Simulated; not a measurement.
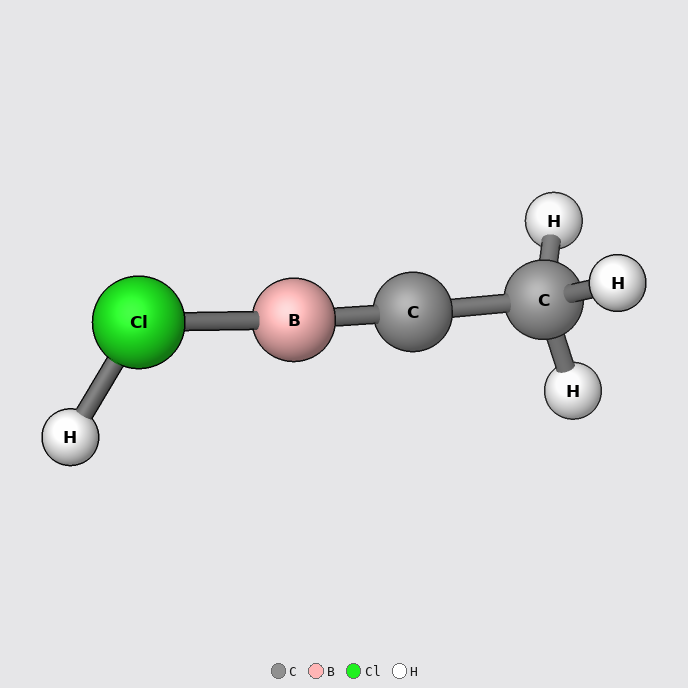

The computed structure is the end point of a PBE-D4/def2-SVP optimisation. No frequency run is at hand to confirm it as a minimum. Level of theory: RKS PBE-D4/def2-SVP.

What does the calculation give?

The species is C2H4BCl.
- dipole moment: 3.36 D
- dispersion correction: −12.9 kJ/mol

Cost: the run behind this (8 atoms in its input) took 11 s of wall time on 2 threads of Arm Neoverse V1. The host was shared, and the program was a development build.
